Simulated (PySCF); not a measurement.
# C₄H₈N₂OSi (SMILES [H]/N=C/CCO[SiH2]C#N): what the fields show

Input

```
{"job": {"kind": "uv", "xc": "wB97X-D", "basis": "def2-SVPD", "nstates": 8, "ntriplets": 3}, "charge": 0, "multiplicity": 1}
N      4.423551    -0.281193    -0.488653
C      3.477751     0.364865    -0.465832
Si     1.908116     1.391046    -0.415823
O      0.610998     0.444804    -0.574464
C      0.144982    -0.639761     0.178754
C     -1.176667    -1.144071    -0.403172
C     -2.243614    -0.104545    -0.286177
N     -3.311375    -0.360531     0.316992
H      1.797118     2.195857    -1.619120
H      1.968108     2.087087     0.871660
H      0.889036    -1.444587     0.156782
H      0.000455    -0.334226     1.221732
H     -1.023660    -1.374161    -1.460180
H     -1.490819    -2.045395     0.121916
H     -1.991350     0.857149    -0.752862
H     -3.990228     0.396607     0.358476
```

Launched as:

```sh
OMP_NUM_THREADS=1 python probes_run.py task.json out
```

Geometry: GFN2-xTB.

Method: wB97X-D/def2-SVPD, SCF density, gas phase in PySCF.

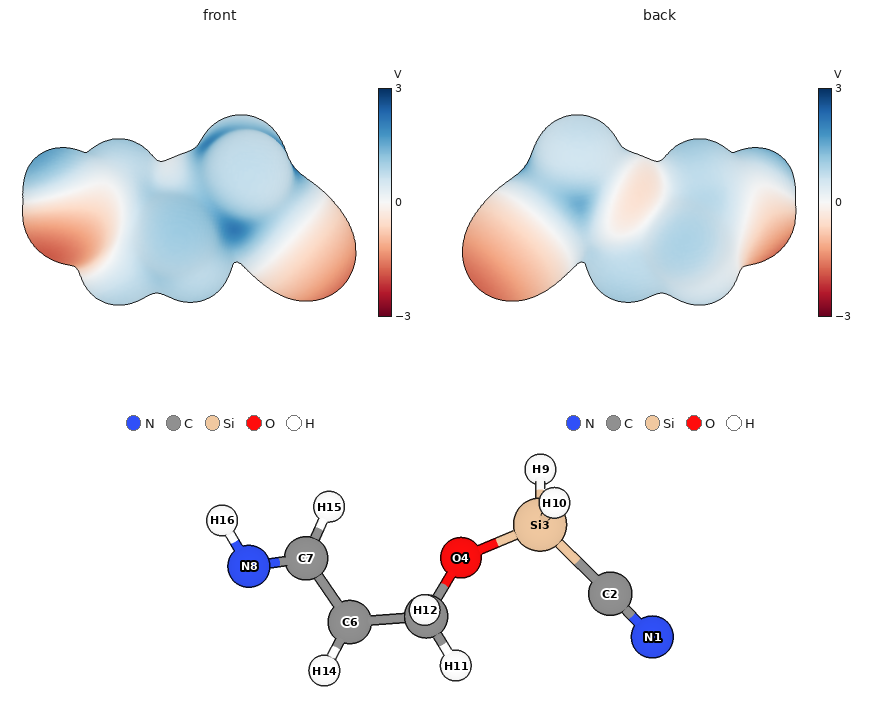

Figure 1. The electrostatic potential painted on the density surface at 0.002 e/bohr³, seen from the front and from behind; the colour scale runs from red (negative) to blue (positive). The bare structure is drawn below in the same view.

> Describe the electrostatic potential map.

The most negative region (about −1.7 V) lies over N8, the most positive (about +2.1 V) over Si3. N8 is a likely acceptor of a hydrogen bond.

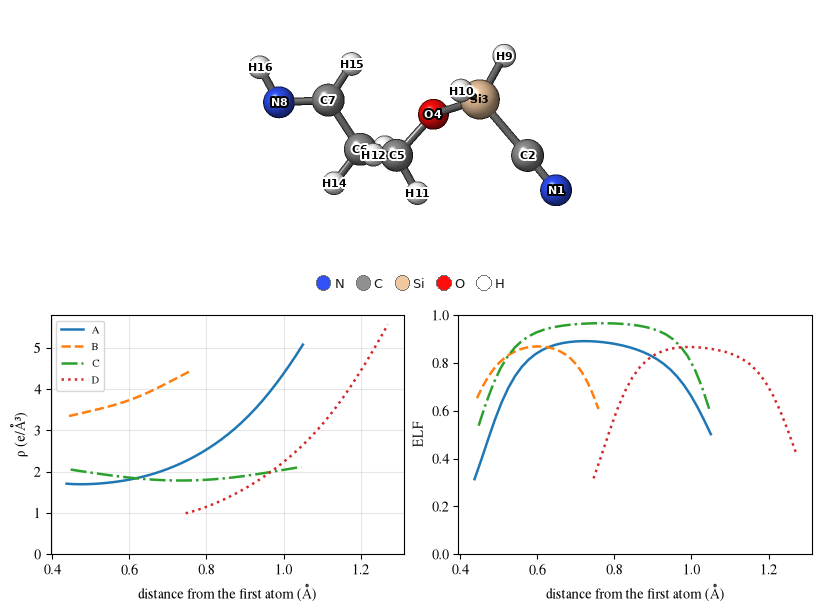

Figure 2. Total electron density and electron localisation function along straight lines between neighbouring atoms. The curves leave out the atomic cores. The structure is drawn too.

> Which curve belongs to which contact (C–C, C–N, C–O and Si–O)? The first atom named is at distance zero.

Curve A: C–O (1.40 Å): ρ at the midpoint is about 2.1 e/Å³, with its minimum of 1.7 e/Å³ about 0.5 Å from C; the ELF peaks at about 0.90 between the atoms (a shared but strongly polarised pair). Curve B: C–N (1.15 Å): ρ is about 3.6 e/Å³ halfway; the ELF peaks at about 0.85 between the atoms; a multiple bond. Curve C: C–C (1.49 Å): the density is about 1.8 e/Å³ at the midpoint; the ELF peaks at about 0.95 between the atoms (a shared electron pair). Curve D: Si–O (1.61 Å): ρ is about 1.2 e/Å³ halfway; the ELF peaks at about 0.85 between the atoms; a short, strongly polar bond.

Time and hardware: the TDDFT wB97X-D/def2-SVPD run behind this (16 atoms in its input) needed 65 s (wall time) on one thread of Intel Xeon Platinum 8488C, with a peak memory of 0.99 GiB. The host was shared with other jobs, which can slow a run.
